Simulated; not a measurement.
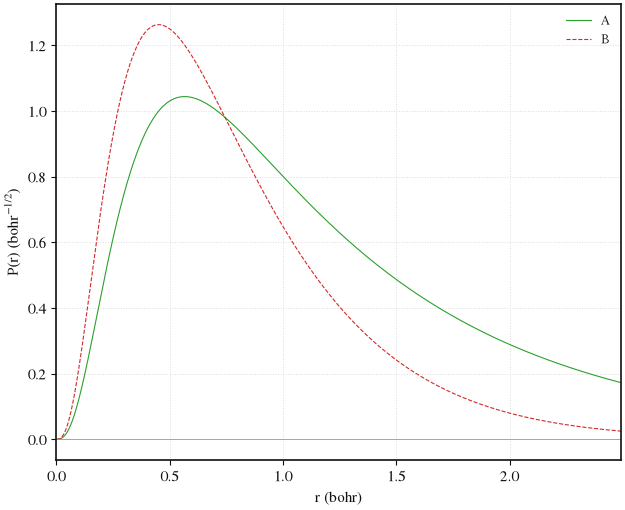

Two nuclei with the same 29 electrons, [Ar] 3d10 4s1 (high spin), were computed: Se⁵⁺; Zn⁺. Method: scalar-relativistic Kohn-Sham, PBE, spin-polarised, spherical densities, finite nucleus; computed with the in-house radial solver.

The plot shows P(r) = r R(r) of the 3d down orbital in both runs (large components where relativistic).

Assign A and B.

A is Zn⁺ (⟨r⟩ = 0.890 bohr, eigenvalue −19.6 eV); B is Se⁵⁺ (⟨r⟩ = 0.618 bohr, eigenvalue −121.5 eV). The larger nuclear charge pulls the orbital in.

Of two timed runs behind this, the shorter took 4.1 s of wall time and the longer 5.3 s, on one thread (processor not recorded).
